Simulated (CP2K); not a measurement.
# C 1s spectrum of hexatriene

Hexatriene (C₆H₈) as a free molecule: its C 1s excitations, computed by linear-response time-dependent DFT in CP2K (PBE with 45 % exact exchange, aug-cc-pVDZ basis) at a relaxed geometry; the core level is corrected by the GW2X method. Each line is drawn as a Gaussian of 0.6 eV full width. Dashed lines mark the ionisation thresholds.

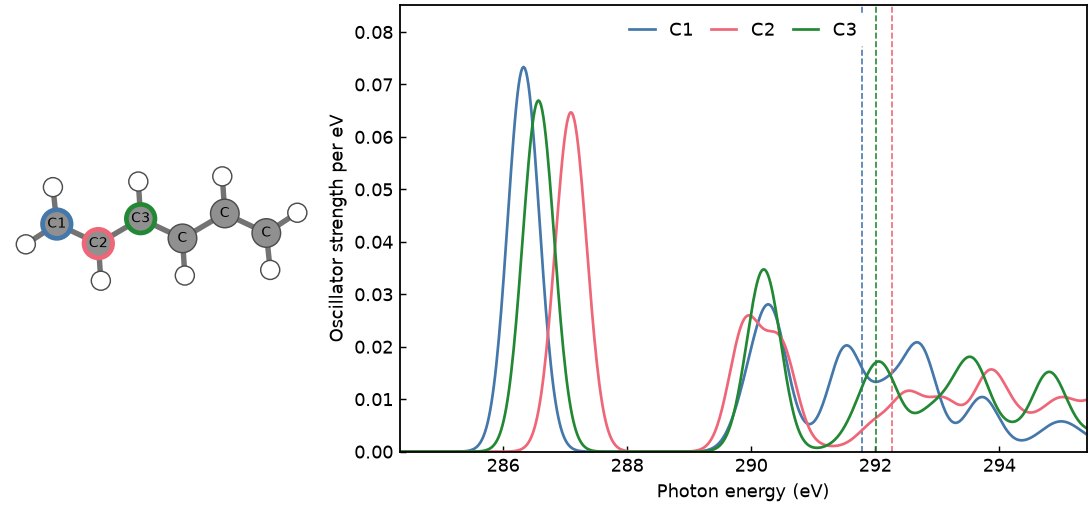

The first maxima lie at 286.3 eV for C1 (bonded to C and two H), 286.6 eV for C3 (bonded to two C and H) and 287.1 eV for C2 (bonded to two C and H). The level of C2 is the deepest: its ionisation energy, 292.3 eV, exceeds that of C1 by 0.5 eV. C1, C2 and C3 stand for several atoms each with the same bonds; the curves are for one atom. Against measured spectra such C 1s lines come out up to 2.5 eV too high, by how much varies from molecule to molecule. Vibrations aren't included. Lines above the threshold stand for a continuum and depend on the basis set.

Run time: 45 s on 2 threads of Arm Neoverse V1, shared host (CP2K, core-level spectrum, PBEh(45%), all-electron, C6H8, 14 atoms, basis aug-cc-pVDZ).
